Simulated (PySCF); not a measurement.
C2H11NSi2

```yaml
atoms:
  - { symbol: C, position_ang: [-1.8633, 0.6175, -0.0319] }
  - { symbol: C, position_ang: [-1.3874, -0.3783, 1.0214] }
  - { symbol: Si, position_ang: [0.0529, -1.4652, 0.4446] }
  - { symbol: Si, position_ang: [1.7622, -0.0858, -0.3922] }
  - { symbol: N, position_ang: [1.7784, 1.3560, 0.5885] }
  - { symbol: H, position_ang: [-1.0659, 1.3378, -0.2743] }
  - { symbol: H, position_ang: [-2.1573, 0.1154, -0.9678] }
  - { symbol: H, position_ang: [-2.7344, 1.1937, 0.3182] }
  - { symbol: H, position_ang: [-1.0531, 0.1574, 1.9268] }
  - { symbol: H, position_ang: [-2.2091, -1.0395, 1.3465] }
  - { symbol: H, position_ang: [0.5544, -2.3048, 1.5820] }
  - { symbol: H, position_ang: [-0.3939, -2.4014, -0.6388] }
  - { symbol: H, position_ang: [1.4511, 0.3403, -1.7939] }
  - { symbol: H, position_ang: [3.0609, -0.8443, -0.4710] }
  - { symbol: H, position_ang: [1.8183, 1.2515, 1.5969] }
  - { symbol: H, position_ang: [2.3539, 2.1406, 0.2996] }
```

Geometry: PBE0-D3(BJ)/def2-SVP.

Level of theory: PBE0/pcSseg-1, SCF density, gas phase, non-relativistic in PySCF.

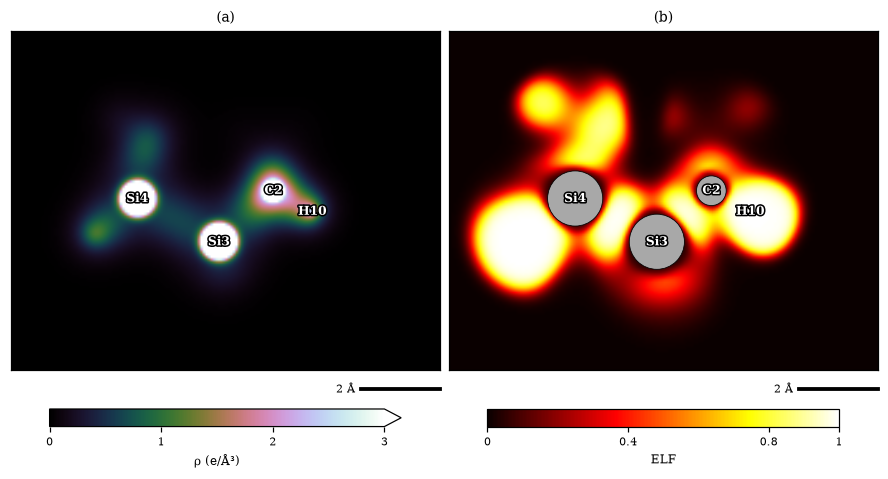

Figure 1. (a) total electron density; (b) ELF on the plane of atoms Si3, C2 and H10. Grey discs cover the atomic cores in the ELF map.

> What does the map show?

The plane passes through C, Si and H nuclei.
C–Si (1.89 Å): ρ is about 0.92 e/Å³ halfway; the ELF peaks at about 0.95 between the atoms (a shared electron pair).
Si–Si (2.35 Å): ρ at the midpoint is about 0.65 e/Å³; the ELF peaks at about 1 between the atoms; a covalent bond.
C–H (1.10 Å): the density is about 1.9 e/Å³ at the midpoint; the ELF climbs to about 1 towards the hydrogen, as it does in any bond to H (a covalent bond by its length).

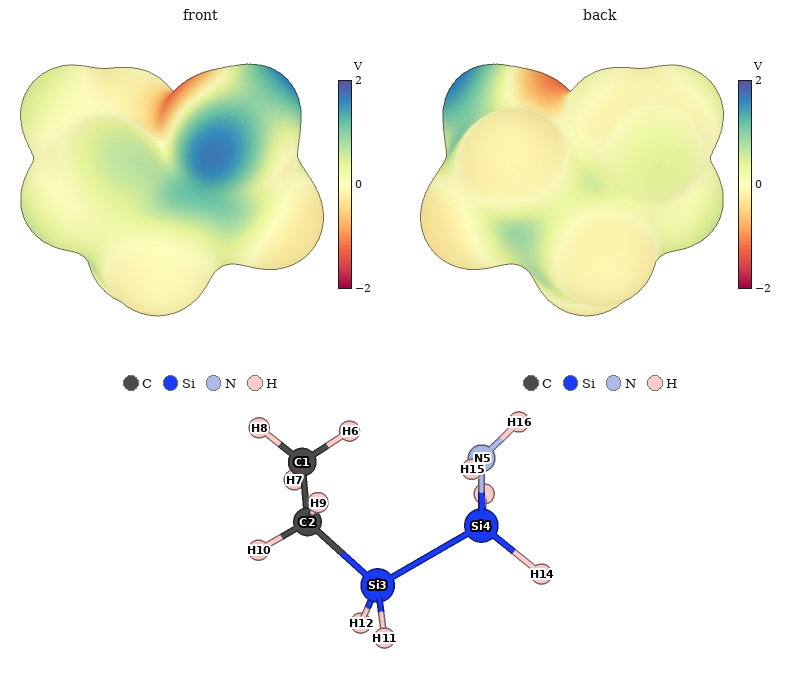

Figure 2. The electrostatic potential painted on the density surface at 0.002 e/bohr³, seen from the front and from behind; the colour scale runs from red (negative) to blue (positive). The bare structure is drawn below in the same view.

> Where is the surface potential most negative and most positive?

The most negative region (about −1.1 V, or −25 kcal/mol for a unit charge) lies over N5, the most positive (about +1.7 V, or +39 kcal/mol for a unit charge) over H15 and H16. N5 is a likely acceptor of a hydrogen bond.

Time and hardware: the PBE0/pcSseg-1 NMR shielding run behind this (16 atoms in its input) took 26 s on one thread of Arm Neoverse V1, with a peak memory of 0.92 GiB. The host was shared with other jobs.
